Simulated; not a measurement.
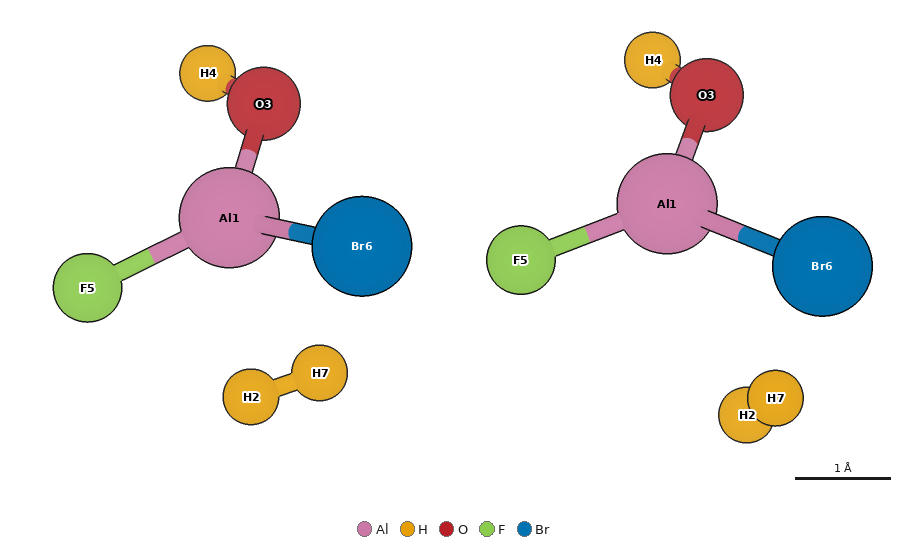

Two geometries of AlH₃OBrF, drawn at one scale. One is the start of a relaxation, the other its converged end. Style: ball-and-stick. Shown from a free direction.

All numbers below come from RKS PBE0/def2-SVP. Set-up: no spin polarisation; force threshold 0.03 eV/Å; at most 50 steps.

### Which one is relaxed?

The left one is the relaxed one. The run was meant to prepare an end point of a later path (reaction) calculation, from a guessed geometry; whether the relaxed structure still is that end point isn't judged here. The largest move after the best rigid fit is that of H2, 0.58 Å. By element the largest moves are H 0.58 Å, F 0.38 Å, Br 0.27 Å, Al 0.22 Å, O 0.14 Å. Among the contacts that change: Al1–H2 2.755 → 2.191 Å, Al1–H7 2.464 → 2.216 Å, Al1–Br6 2.359 → 2.234 Å, H2–H7 0.722 → 0.768 Å. Over 17 accepted moves (22 points after the start) the energy falls by 0.245 eV. The largest force component goes from 1.7 to 0.0053 eV/Å. The line search rejected the trial steps at points 3, 9, 11, 14, 19 of the run, counted from 0. The forces were under the threshold at step 7 (counted from 0), but the run went on from there. Cost: 56 s on 2 threads of Arm Neoverse V1 (shared host), peak memory 0.2 GiB.

Limits of the set-up: the start holds two separate molecules, 2.5 Å apart at their closest, whose relative position is a soft coordinate and is computed without a dispersion correction.
